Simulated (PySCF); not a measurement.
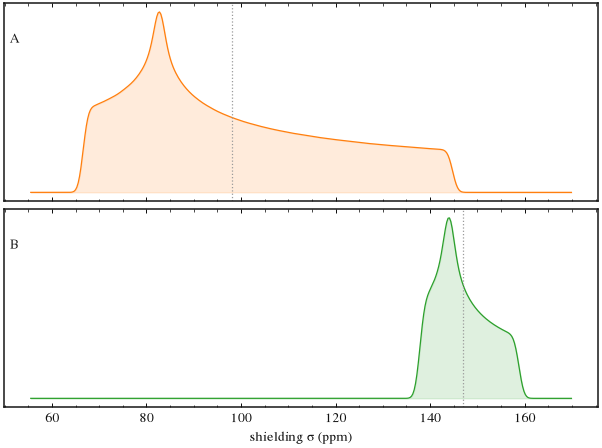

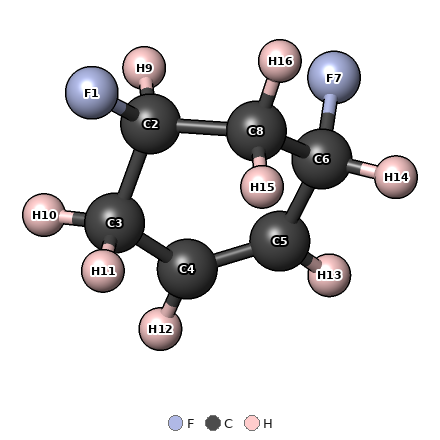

Static powder patterns (¹³C) from GIAO shielding tensors of C₆H₈F₂, SMILES F[C@@H]1CC=C[C@@H](F)C1, PBE0/pcSseg-1 with PySCF, at a GFN2-xTB geometry (no frequency check); absolute shielding, one fixed geometry of the isolated molecule without any motion, no dipolar terms. The dotted line is the isotropic value; skew is 3(σiso − σ22)/span.

> The panels belong to C6 and C8. Which is which?

panel A: C6, σ11, σ22, σ33 = 67, 83, 145 ppm, isotropic 98, span 78 ppm, skew 0.59; panel B: C8, σ11, σ22, σ33 = 138, 144, 159 ppm, isotropic 147, span 21 ppm, skew 0.41.

Note: the tight-binding geometry is rougher than a DFT one and adds to the error; one conformer of a flexible molecule.

Time and hardware: the PBE0/pcSseg-1 NMR shielding run behind this (16 atoms in its input) took 23 s on one thread of Arm Neoverse V1, with a peak memory of 0.79 GiB. The host was shared with other jobs, which can slow a run.
